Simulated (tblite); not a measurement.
Frequency calculation of C$_{2}$H$_{10}$O$_{5}$Si

The run: frequency calculation of C$_{2}$H$_{10}$O$_{5}$Si, SMILES COC.O[Si](O)(O)O. Method and program: GFN2-xTB harmonic vibrations, gas phase (tblite 0.8.0).

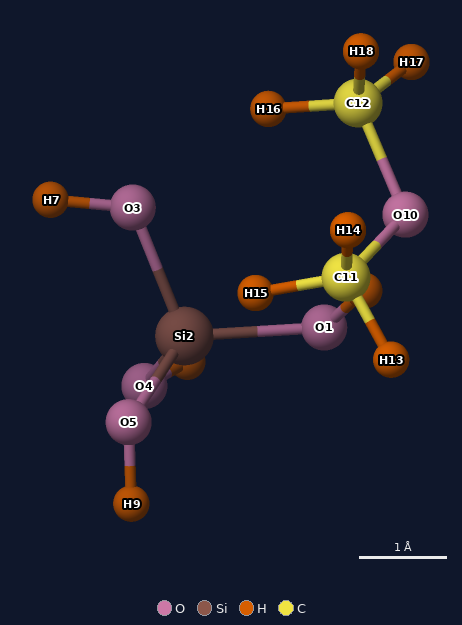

Fig. 1: The structure as given in the input (ball-and-stick view, seen at a tilt; atoms are numbered from 1 in the order of the input). Bond lengths as drawn: C–H 1.09 to 1.10 Å, C–O 1.41 Å, H–O 0.95 to 0.97 Å and O–Si 1.61 to 1.63 Å.

**Input file**
```
{"job": {"kind": "ir", "xc": "GFN2-xTB", "basis": "xTB"}, "charge": 0, "multiplicity": 1}
O      0.040882     0.534451    -1.061363
Si    -0.063149    -0.558991     0.118697
O     -0.806514     0.139556     1.393306
O     -0.851113    -1.850223    -0.481842
O      1.356810    -1.108007     0.703786
H      0.381303     1.419101    -0.869673
H     -0.917032    -0.385523     2.180882
H     -1.558037    -1.689436    -1.099174
H      1.837041    -1.748073     0.187553
O      1.051929     2.948583    -0.099520
C      2.200960     2.491173     0.578687
C      0.007548     3.312143     0.780114
H      2.947610     2.276730    -0.183436
H      2.582956     3.261600     1.257543
H      1.987049     1.581886     1.149659
H     -0.329333     2.450404     1.363570
H     -0.809231     3.673032     0.158682
H      0.331519     4.108765     1.458967
```

The first line tells a small driver script what to run in tblite; the rest is the geometry in Å.

Hardware: 1 CPU thread, shared host.

Run as:
```bash
OMP_NUM_THREADS=1 python <driver script> task.json out
```

**The program's output**
```
mode    cm-1     km/mol
  1      23.3      1.50
  2      53.6      0.85
  3      81.9      1.74
  4     100.8      1.19
  5     122.1      1.19
  6     158.0     30.25
  7     206.0     26.86
  8     219.3     43.09
  9     220.5     20.28
 10     247.6     62.35
 11     268.8     18.83
 12     293.0     56.78
 13     312.3     37.26
 14     317.0     18.03
 15     330.9     28.36
 16     345.5    233.78
 17     413.1      4.12
 18     627.7    113.09
 19     772.6      5.71
 20     849.8    203.43
 21     856.4    186.79
 22     868.3    131.87
 23     912.2    167.12
 24     928.5    170.97
 25     947.9     66.33
 26     993.9    574.27
 27     997.1    357.72
 28    1076.9     24.79
 29    1116.6     45.95
 30    1128.5     18.95
 31    1160.1      7.79
 32    1225.2     10.52
 33    1405.3      0.20
 34    1410.4      0.42
 35    1464.8      0.39
 36    1470.8     14.45
 37    1479.4      7.00
 38    1489.2      3.66
 39    2926.7     49.10
 40    2928.2     53.13
 41    2948.7     28.58
 42    2963.0     17.95
 43    3031.2     18.21
 44    3035.0     17.91
 45    3371.7    594.34
 46    3694.6     26.41
 47    3705.2     28.26
 48    3706.8     20.15
ZPE 354.133  H(298)-E 390.756  G(298)-E 254.847 kJ/mol  S 455.84 J/(mol K)
```

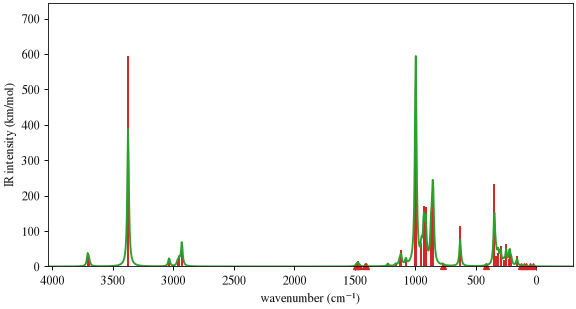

Fig. 2: Harmonic infrared spectrum, unscaled: sticks (degenerate modes added up, dark ones marked on the axis) with a Lorentzian envelope of 16 cm⁻¹ full width, scaled to the tallest stick. 48 modes from 23 to 3707 cm⁻¹, none imaginary. The strongest line is at 3372 cm⁻¹ (594 km/mol).

**Results in brief**

- outcome: converged
- total energy: −860.5355 eV
- zero-point energy: 84.6400 kcal/mol
- peak memory: 0.43 GiB

The GFN2-xTB harmonic vibrations run behind this (18 atoms in its input) took 0.4 s on one thread of AMD EPYC 9R45. The machine was shared with other jobs.
